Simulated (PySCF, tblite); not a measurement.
# AlH₄PSi: diradical character

Wanted: diradical character for AlH₄PSi (`[AlH2][Si]P`).

Programs: tblite 0.8.0 and PySCF 2.14.0, with routines of our own; each step states its level. All values are computed. Atoms count from 0.

### Step 1. The system as given

7 atoms, charge 0, high-spin multiplicity 3; geometry from: distance geometry.

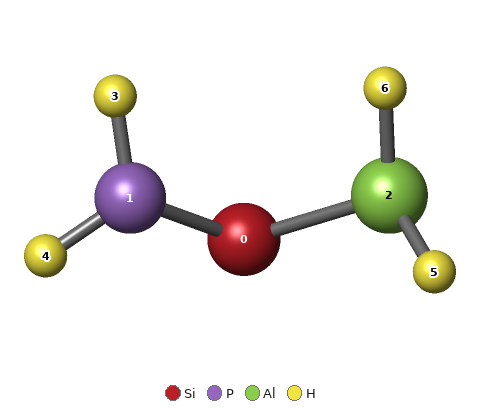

The starting geometry (silicon red, phosphorus purple, aluminium green, hydrogen yellow); sticks join atoms by distance alone.

### Step 2. Geometry optimisation with GFN2-xTB, multiplicity 3

Job settings and geometry (Å):

```
{"job": {"kind": "relax", "method": "GFN2-xTB"}, "charge": 0, "multiplicity": 3}
Si     0.104000     0.430600    -1.279100
P      1.654300    -0.057500     0.171300
Al    -1.942700     0.182700    -0.083400
H      1.741900    -1.443400     0.533300
H      2.895500     0.626400     0.018800
H     -2.452100     1.448800     0.774000
H     -2.000700    -1.187600     0.764800
```

Run with:

```console
$ OMP_NUM_THREADS=1 python exch_run.py task.json out
```

This one command runs all jobs of the session in turn.

The log of the run:

```text
step      E/eV     max force
  0    -196.68199    1.814
  1    -196.83106    1.543
  2    -197.40130    1.967
  3    -197.56258    1.105
  4    -197.60215    1.047
  5    -197.69217    0.802
  6    -197.71245    0.613
  7    -197.74489    0.372
  8    -197.75034    0.252
  9    -197.75825    0.301
 10    -197.76627    0.328
 11    -197.77227    0.253
 12    -197.77443    0.182
 13    -197.77569    0.117
 14    -197.77653    0.106
 15    -197.77723    0.103
 16    -197.77817    0.122
 17    -197.77943    0.143
 18    -197.78076    0.122
 19    -197.78172    0.103
 20    -197.78234    0.078
 21    -197.78299    0.104
 22    -197.78418    0.133
 23    -197.78646    0.198
 24    -197.79035    0.292
 25    -197.79574    0.344
 26    -197.80275    0.293
 27    -197.81091    0.252
 28    -197.81851    0.303
 29    -197.83149    0.376
 30    -197.84246    0.529
 31    -197.83700    0.351
 32    -197.85081    0.186
 33    -197.85332    0.174
 34    -197.86138    0.262
 35    -197.86635    0.278
 36    -197.87239    0.252
 37    -197.87720    0.184
 38    -197.88136    0.172
 39    -197.88399    0.132
 40    -197.88578    0.131
 41    -197.88728    0.147
 42    -197.88908    0.141
 43    -197.89084    0.134
 44    -197.89209    0.132
 45    -197.89287    0.096
 46    -197.89335    0.065
 47    -197.89360    0.043
 48    -197.89371    0.026
 49    -197.89376    0.023
 50    -197.89381    0.022
 51    -197.89393    0.037
 52    -197.89416    0.050
 53    -197.89450    0.053
 54    -197.89477    0.041
 55    -197.89489    0.021
 56    -197.89491    0.018
```

Hardware: 1 thread of Arm Neoverse N1, shared host.

Along the way: (not every step is listed)

```csv
step,energy from step 0 (eV),largest force (eV/Å)
0,0.0000,1.8138
1,-0.1491,1.5429
2,-0.7193,1.9669
3,-0.8806,1.1052
4,-0.9202,1.0466
5,-1.0102,0.8016
6,-1.0305,0.6130
7,-1.0629,0.3724
8,-1.0683,0.2516
12,-1.0924,0.1820
16,-1.0962,0.1225
20,-1.1003,0.0783
24,-1.1084,0.2917
28,-1.1365,0.3025
32,-1.1688,0.1864
36,-1.1904,0.2520
40,-1.2038,0.1305
44,-1.2101,0.1320
48,-1.2117,0.0256
51,-1.2119,0.0373
52,-1.2122,0.0502
53,-1.2125,0.0535
54,-1.2128,0.0411
55,-1.2129,0.0211
56,-1.2129,0.0175
```

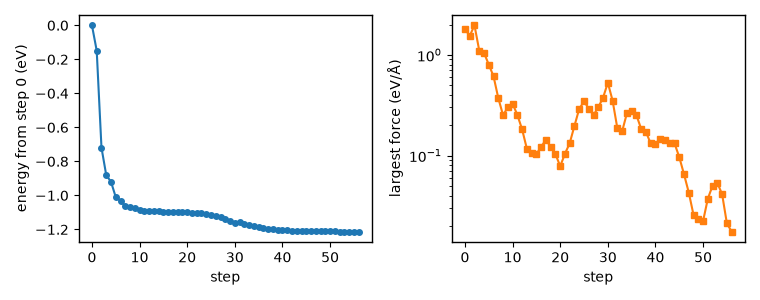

Energy and largest force along the relaxation.

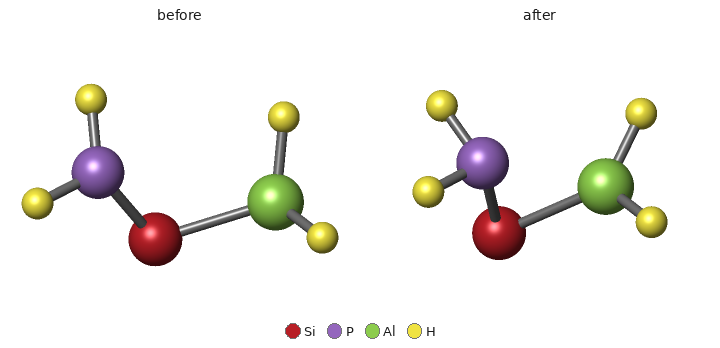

The geometry before (left) and after (right).

Close pairs (by a distance rule), those that changed most:

```csv
bond,before (Å),after (Å),change (Å)
P1–Al2,3.614,2.524,-1.090
Si0–P1,2.178,2.318,+0.140
P1–H3,1.435,1.386,-0.049
Al2–H5,1.612,1.568,-0.044
Al2–H6,1.613,1.572,-0.041
P1–H4,1.425,1.385,-0.040
Si0–Al2,2.383,2.415,+0.031
```

The end geometry:

```csv
atom,x (Å),y (Å),z (Å)
Si0,0.1439,0.1722,-1.7856
P1,1.1168,-0.0393,0.3078
Al2,-1.3889,0.1581,0.0802
H3,1.7875,-1.2518,0.3169
H4,2.2934,0.6916,0.3237
H5,-1.8954,1.3995,0.8922
H6,-2.0503,-1.1206,0.7104
```

### Step 3. Geometry optimisation at PBE0-D3(BJ)/def2-SVP, multiplicity 3

The job, as its differences from that of step 2:

```diff
@@ -1,2 +1,2 @@
-{"job": {"kind": "relax", "method": "GFN2-xTB"}, "charge": 0, "multiplicity": 3}
+{"job": {"kind": "geom", "xc": "PBE0", "basis": "def2-SVP", "d3": "d3bj", "grid": 1, "mult": 3}, "charge": 0, "multiplicity": 3}
 Si     0.104000     0.430600    -1.279100
```

The log of the run:

```text
step   0  E = -874.91570726  max force = 0.032951
step   1  E = -874.93075469  max force = 0.024323
step   2  E = -874.94574959  max force = 0.015666
step   3  E = -874.95088981  max force = 0.006525
step   4  E = -874.95378018  max force = 0.005022
step   5  E = -874.95763119  max force = 0.002884
step   6  E = -874.95894772  max force = 0.002644
step   7  E = -874.95915755  max force = 0.001246
step   8  E = -874.95918994  max force = 0.000416
step   9  E = -874.95919617  max force = 0.000240
optimisation converged
```

It took 42 s on 1 thread of Arm Neoverse N1, shared host.

Along the way:

```csv
step,energy from step 0 (eV),largest force component (eV/Å)
0,0.0000,1.6944
1,-0.4095,1.2507
2,-0.8175,0.8056
3,-0.9574,0.3355
4,-1.0360,0.2582
5,-1.1408,0.1483
6,-1.1766,0.1360
7,-1.1823,0.0641
8,-1.1832,0.0214
9,-1.1834,0.0123
```

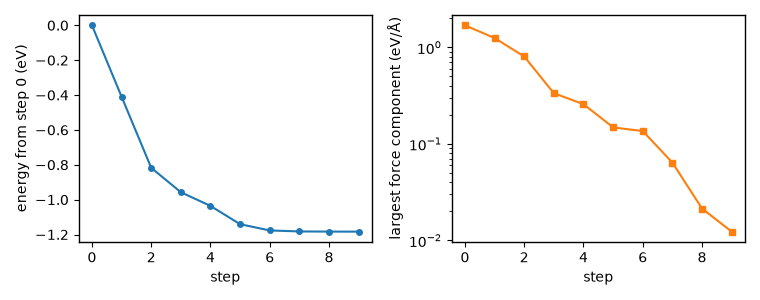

Energy and largest force along the relaxation.

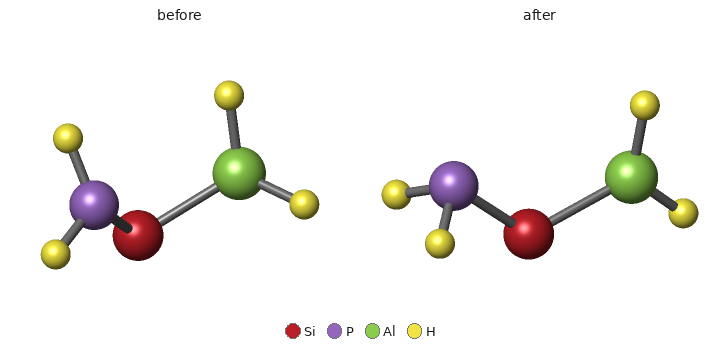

Before and after, at one scale.

Distances of close pairs at the start and the end, largest changes first:

```csv
bond,before (Å),after (Å),change (Å)
Si0–P1,2.178,2.262,+0.083
Al2–H5,1.612,1.588,-0.024
Al2–H6,1.613,1.591,-0.021
Si0–Al2,2.383,2.403,+0.020
P1–H3,1.435,1.430,-0.005
P1–H4,1.425,1.430,+0.004
```

The final coordinates are the input of the step that follows.

```csv
at the end point,value
point group (found at 0.08 Å tolerance),Cs
dipole moment (D),n/a
⟨S²⟩,2.006
```

### Step 4. Relaxing the molecule at PBE0-D3(BJ)/def2-SVP, multiplicity 1 (broken symmetry allowed)

Job settings and geometry (Å):

```
{"job": {"kind": "geom", "xc": "PBE0", "basis": "def2-SVP", "d3": "d3bj", "grid": 1, "mult": 1, "from_first": true, "bs": true}, "charge": 0, "multiplicity": 1}
Si     0.218913     0.540917    -0.564791
P      1.909613    -0.640758     0.363018
Al    -2.001761     0.323482     0.326884
H      2.437108    -1.168466    -0.856883
H      2.854930     0.429597     0.430158
H     -3.155174     1.190708    -0.336359
H     -2.263428    -0.675480     1.537673
```

The log of the run:

```text
step   0  E = -874.95005078  max force = 0.001054
step   1  E = -874.95008224  max force = 0.000578
step   2  E = -874.95010623  max force = 0.000251
step   3  E = -874.95011859  max force = 0.000477
step   4  E = -874.95025553  max force = 0.005919
step   5  E = -874.95054162  max force = 0.007202
step   6  E = -874.95291745  max force = 0.003441
step   7  E = -874.95723371  max force = 0.007544
step   8  E = -874.95842055  max force = 0.008891
step   9  E = -874.96080135  max force = 0.010953
step  10  E = -874.96648486  max force = 0.007436
step  11  E = -874.96703389  max force = 0.008507
step  12  E = -874.96951672  max force = 0.005789
step  13  E = -874.97004657  max force = 0.003514
step  14  E = -874.97059725  max force = 0.003288
step  15  E = -874.97094941  max force = 0.005384
step  16  E = -874.97135765  max force = 0.004164
step  17  E = -874.97174670  max force = 0.001416
step  18  E = -874.97179997  max force = 0.005821
step  19  E = -874.97201209  max force = 0.001431
step  20  E = -874.97209568  max force = 0.000482
step  21  E = -874.97218315  max force = 0.000545
step  22  E = -874.97218749  max force = 0.000266
optimisation converged
```

It took 1.7 min on 1 thread of Arm Neoverse N1, shared host.

Along the way:

```csv
step,energy from step 0 (eV),largest force component (eV/Å)
0,0.0000,0.0542
1,-0.0009,0.0297
2,-0.0015,0.0129
3,-0.0018,0.0245
4,-0.0056,0.3044
5,-0.0134,0.3703
6,-0.0780,0.1769
7,-0.1955,0.3879
8,-0.2278,0.4572
9,-0.2925,0.5632
10,-0.4472,0.3824
11,-0.4621,0.4374
12,-0.5297,0.2977
13,-0.5441,0.1807
14,-0.5591,0.1691
15,-0.5687,0.2769
16,-0.5798,0.2141
17,-0.5904,0.0728
18,-0.5918,0.2993
19,-0.5976,0.0736
20,-0.5999,0.0248
21,-0.6023,0.0280
22,-0.6024,0.0137
```

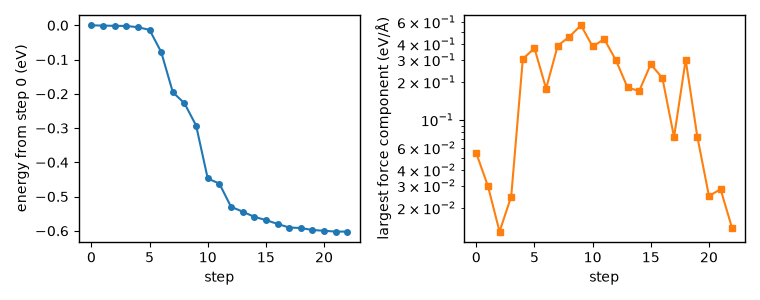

Energy and largest force along the relaxation.

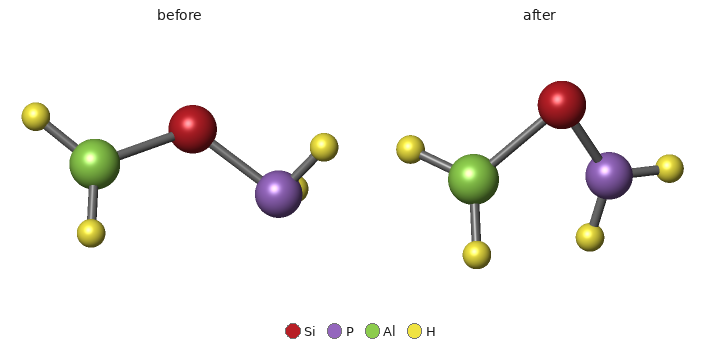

The geometry before (left) and after (right).

Distances of close pairs at the start and the end, largest changes first:

```csv
bond,before (Å),after (Å),change (Å)
Si0–P1,2.262,2.118,-0.144
Si0–Al2,2.403,2.472,+0.070
P1–H4,1.430,1.418,-0.011
Al2–H5,1.588,1.598,+0.010
P1–H3,1.430,1.423,-0.007
Al2–H6,1.591,1.598,+0.006
```

Where it ended (Å):

```
Si    0.3914    1.8467    0.2731
P     1.4399    0.0156    0.0950
Al   -1.4711    0.2205    0.2626
H     1.0248   -1.3392    0.2245
H     2.7892   -0.1197   -0.3203
H    -2.6450    0.4799   -0.7897
H    -1.5290   -1.1038    1.1547
```

```csv
at the end point,value
point group (found at 0.08 Å tolerance),C1
dipole moment (D),n/a
⟨S²⟩,0.000
```

### Step 5. Diradical character: CASSCF and SC-NEVPT2/def2-SVP (2,2), geometry of multiplicity 3

Job settings and geometry (Å):

```
{"job": {"kind": "cas", "basis": "def2-SVP", "active": "magnetic"}, "charge": 0, "high_spin_multiplicity": 3}
Si     0.218913     0.540917    -0.564791
P      1.909613    -0.640758     0.363018
Al    -2.001761     0.323482     0.326884
H      2.437108    -1.168466    -0.856883
H      2.854930     0.429597     0.430158
H     -3.155174     1.190708    -0.336359
H     -2.263428    -0.675480     1.537673
```

With the program's defaults for keys left out, this is: CASSCF and SC-NEVPT2/def2-SVP spin states, gas phase.

The log of the run:

```text
start orbitals: natural orbitals of the high-spin HF determinant (converged)
active space: 2 electrons in 2 orbitals, 22 closed; orbitals optimised for multiplicities 3 1
macro   0  E = -873.5572519525  dE =  0.000e+00  |g| = 1.005e-01
macro   1  E = -873.5599919629  dE = -2.740e-03  |g| = 3.073e-02
macro   2  E = -873.5603997529  dE = -4.078e-04  |g| = 8.855e-03
macro   3  E = -873.5604321551  dE = -3.240e-05  |g| = 4.276e-03
macro   4  E = -873.5604512153  dE = -1.906e-05  |g| = 2.588e-03
macro   5  E = -873.5604552823  dE = -4.067e-06  |g| = 1.652e-03
macro   6  E = -873.5604566630  dE = -1.381e-06  |g| = 5.019e-04
macro   7  E = -873.5604568422  dE = -1.792e-07  |g| = 2.357e-04
macro   8  E = -873.5604568867  dE = -4.458e-08  |g| = 1.495e-04
CASSCF converged, mean energy = -873.5604568867
2S+1 = 3  root 0  E(CAS) = -873.57563891  E(NEVPT2) = -873.82699606  occupations 1.000 1.000
2S+1 = 1  root 0  E(CAS) = -873.54527486  E(NEVPT2) = -873.80006992  occupations 1.633 0.367
2S+1 = 1  root 1  E(CAS) = -873.52007341  E(NEVPT2) = -873.79514193  occupations 1.001 0.999
2S+1 = 1  root 2  E(CAS) = -873.47350362  E(NEVPT2) = -873.75320584  occupations 1.633 0.367
D(spin-spin) = 0.1532 cm-1, E/D = 0.147
D(spin-orbit) = 0.7420 cm-1, D(total) = 0.8917 cm-1, E/D = 0.027
```

It took 2.5 s on 1 thread of Arm Neoverse N1, shared host.

From this job:

```csv
quantity,value
J (CASSCF),3332 cm⁻¹
J (NEVPT2),2955 cm⁻¹
low less high spin (NEVPT2),16.9 kcal/mol
diradical index y0,0.37
zero-field D,0.892 cm⁻¹
```

Mulliken spin populations of the high-spin state:

```csv
atom,value (e)
Si0,1.74
P1,0.07
Al2,0.16
H3,0.01
H4,0.01
H5,0.00
H6,0.01
```

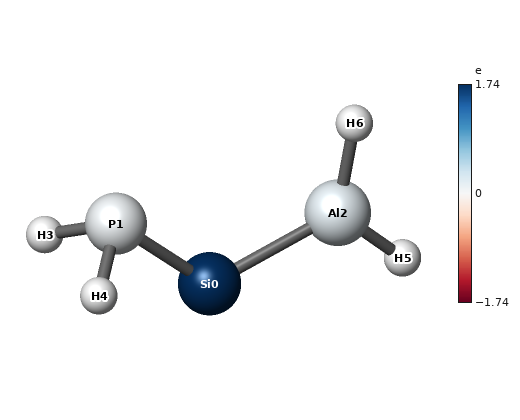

Mulliken spin populations of the high-spin state, as colours on the atoms.

### Step 6. Diradical character: CASSCF and SC-NEVPT2/def2-SVP (4,4), geometry of multiplicity 3

The job, as its differences from that of step 5:

```diff
@@ -1,2 +1,2 @@
-{"job": {"kind": "cas", "basis": "def2-SVP", "active": "magnetic"}, "charge": 0, "high_spin_multiplicity": 3}
+{"job": {"kind": "cas", "basis": "def2-SVP", "active": "natural", "max": 8, "thr": 0.006, "orbitals": "average"}, "charge": 0, "high_spin_multiplicity": 3}
 Si     0.218913     0.540917    -0.564791
```

Level: CASSCF and SC-NEVPT2/def2-SVP spin states, gas phase.

The log of the run:

```text
start orbitals: natural orbitals of the high-spin HF determinant (converged)
active space: 4 electrons in 4 orbitals, 21 closed; orbitals optimised for multiplicities 3 1
macro   0  E = -873.5627044745  dE =  0.000e+00  |g| = 9.056e-02
macro   1  E = -873.5651060332  dE = -2.402e-03  |g| = 3.062e-02
macro   2  E = -873.5660333490  dE = -9.273e-04  |g| = 1.638e-02
macro   3  E = -873.5665081106  dE = -4.748e-04  |g| = 1.840e-02
macro   4  E = -873.5671276665  dE = -6.196e-04  |g| = 2.415e-02
macro   5  E = -873.5674505837  dE = -3.229e-04  |g| = 1.499e-02
macro   6  E = -873.5678913322  dE = -4.407e-04  |g| = 1.037e-02
macro   7  E = -873.5679988643  dE = -1.075e-04  |g| = 9.283e-03
macro   8  E = -873.5681772011  dE = -1.783e-04  |g| = 8.073e-03
macro   9  E = -873.5683337209  dE = -1.565e-04  |g| = 1.087e-02
macro  10  E = -873.5685050023  dE = -1.713e-04  |g| = 1.249e-02
macro  11  E = -873.5686945548  dE = -1.896e-04  |g| = 1.104e-02
macro  12  E = -873.5687841048  dE = -8.955e-05  |g| = 6.896e-03
macro  13  E = -873.5688417678  dE = -5.766e-05  |g| = 5.177e-03
macro  14  E = -873.5689000422  dE = -5.827e-05  |g| = 7.678e-03
macro  15  E = -873.5689596985  dE = -5.966e-05  |g| = 4.699e-03
macro  16  E = -873.5693068257  dE = -3.471e-04  |g| = 2.325e-02
macro  17  E = -873.5695698495  dE = -2.630e-04  |g| = 4.832e-02
macro  18  E = -873.5701566672  dE = -5.868e-04  |g| = 4.195e-02
macro  19  E = -873.5717289505  dE = -1.572e-03  |g| = 3.402e-02
macro  20  E = -873.5723739111  dE = -6.450e-04  |g| = 1.629e-02
macro  21  E = -873.5727512553  dE = -3.773e-04  |g| = 7.865e-03
macro  22  E = -873.5728105860  dE = -5.933e-05  |g| = 5.763e-03
macro  23  E = -873.5728759334  dE = -6.535e-05  |g| = 3.655e-03
macro  24  E = -873.5728998123  dE = -2.388e-05  |g| = 3.598e-03
macro  25  E = -873.5729245063  dE = -2.469e-05  |g| = 3.235e-03
macro  26  E = -873.5729401460  dE = -1.564e-05  |g| = 2.732e-03
macro  27  E = -873.5729568246  dE = -1.668e-05  |g| = 2.520e-03
macro  28  E = -873.5729703586  dE = -1.353e-05  |g| = 2.473e-03
macro  29  E = -873.5729805457  dE = -1.019e-05  |g| = 2.028e-03
macro  30  E = -873.5729858895  dE = -5.344e-06  |g| = 1.332e-03
macro  31  E = -873.5729880869  dE = -2.197e-06  |g| = 7.312e-04
macro  32  E = -873.5729887219  dE = -6.350e-07  |g| = 3.701e-04
macro  33  E = -873.5729888811  dE = -1.592e-07  |g| = 2.138e-04
macro  34  E = -873.5729889218  dE = -4.066e-08  |g| = 1.298e-04
CASSCF converged, mean energy = -873.5729889218
2S+1 = 3  root 0  E(CAS) = -873.58341771  E(NEVPT2) = -873.82578999  occupations 1.987 1.001 0.999 0.013
2S+1 = 3  root 1  E(CAS) = -873.34043417  E(NEVPT2) = -873.62848047  occupations 1.870 1.104 0.899 0.127
2S+1 = 1  root 0  E(CAS) = -873.56256014  E(NEVPT2) = -873.79693533  occupations 1.976 1.583 0.419 0.022
2S+1 = 1  root 1  E(CAS) = -873.53429470  E(NEVPT2) = -873.79369264  occupations 1.999 1.018 0.982 0.002
2S+1 = 1  root 2  E(CAS) = -873.51503690  E(NEVPT2) = -873.76190247  occupations 1.947 1.603 0.428 0.021
D(spin-spin) = 0.1629 cm-1, E/D = 0.095
D(spin-orbit) = 0.6904 cm-1, D(total) = 0.8464 cm-1, E/D = 0.025
```

It took 2.7 s on 1 thread of Arm Neoverse N1, shared host.

From this job:

```csv
quantity,value
J (CASSCF),2289 cm⁻¹
J (NEVPT2),3166 cm⁻¹
low less high spin (NEVPT2),18.1 kcal/mol
diradical index y0,0.42
zero-field D,0.846 cm⁻¹
```

[end of part 1 of 4]
